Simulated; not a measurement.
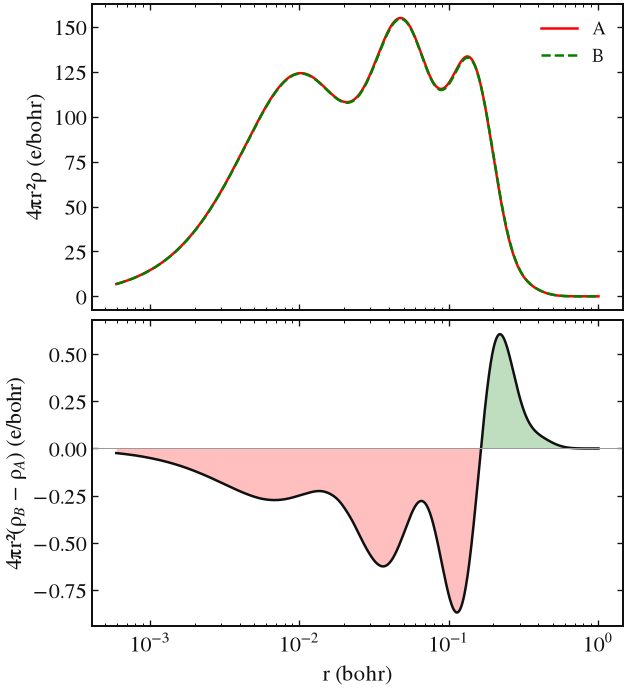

Po⁵⁵⁺ (Z = 84, 29 electrons) in [Ar] 3d10 4s1 was computed by two methods: Slater X-alpha with alpha = 0.733; Slater X-alpha with alpha = 0.94. Both runs are Dirac and spherical. Computed with the in-house radial solver.

The plot shows both radial densities and the radial density of run B less that of run A; on the logarithmic r axis, areas aren't charges.

A is Slater X-alpha with alpha = 0.94 and B is Slater X-alpha with alpha = 0.733.

Where does the charge move between the methods?

Answer. B holds 0.081 electrons more than A where the difference is positive (most at r = 0.22 bohr) and as many fewer where it is negative (most at r = 0.11 bohr), out of 29 electrons.

Two timed runs behind this took 0.06 s of wall time each, on one thread (processor not recorded).
